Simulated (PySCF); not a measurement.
**SiH: frequency calculation**

The run: frequency calculation of SiH, multiplicity 2. Method and program: UKS-based PBE, Si def2-SVP, H def2-SVP; non-relativistic Hamiltonian; density fitting (PySCF 2.14.0).

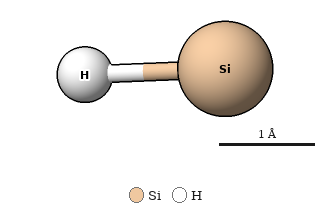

**Figure 1.** The input geometry (ball-and-stick view, seen at a tilt).

### The input
```python
from pyscf import gto, scf, dft
mol = gto.M(atom='''
Si    -0.000000     0.000000    -0.054284
H      0.000000    -0.000000     1.501467''',
    basis={'Si': 'def2-SVP', 'H': 'def2-SVP'},
    charge=0, spin=1)
mf = dft.UKS(mol, xc='PBE')
mf.grids.atom_grid = (75, 302)
aux = {'Si': 'def2-universal-JKFIT', 'H': 'def2-universal-JKFIT'}
mf = mf.density_fit(auxbasis=aux)
mf.conv_tol = 1e-09
mf.diis_space = 10
mf.max_cycle = 60
mf.verbose = 4
mf.kernel()
```

The script is an equivalent of the set-up of the self-consistent field. The run itself was carried out by a driver, which started from the orbitals of the step before it where there was one and computed the further properties.

Launch command:
```bash
OMP_NUM_THREADS=1 python axn.py task.json out
```

### The program's output
```
init E= -289.736433007575
  alpha nocc = 8  HOMO = -0.162078028913191  LUMO = -0.0995730857318258
  beta  nocc = 7  HOMO = -0.233409438429281  LUMO = -0.137836599518337
  HOMO = -0.162078028913  LUMO = -0.137836599518  gap/eV = 0.65964
cycle= 1 E= -289.736433007575  delta_E= 5.68e-14  |g|= 1.56e-07  |ddm|= 9.85e-07
  alpha nocc = 8  HOMO = -0.162078075981059  LUMO = -0.0995731305218672
  beta  nocc = 7  HOMO = -0.23340949130992  LUMO = -0.137836644253205
  HOMO = -0.162078075981  LUMO = -0.137836644253  gap/eV = 0.65964
Extra cycle  E= -289.736433007575  delta_E= 5.68e-14  |g|= 1.34e-07  |ddm|= 8.02e-07
converged SCF energy = -289.736433007575  <S^2> = 0.75370466  2S+1 = 2.0037012
```

### Key numbers

```json
{"quantity": "outcome", "value": "converged"}
{"quantity": "total energy", "value": "−289.736433 hartree"}
{"quantity": "⟨S²⟩", "value": "0.754"}
{"quantity": "zero-point energy", "value": "0.004438 hartree"}
{"quantity": "dipole moment", "value": "0.23 D"}
{"quantity": "wavenumbers, lowest and highest", "value": "1948 cm⁻¹"}
{"quantity": "hardware", "value": "1 thread of Intel Xeon (Granite Rapids), 192 GiB of memory available, shared host"}
{"quantity": "wall time", "value": "3 s"}
{"quantity": "peak memory", "value": "0.33 GiB"}
```

### Notes

Checks after the run noted: the SCF density has lower symmetry than the nuclear frame.
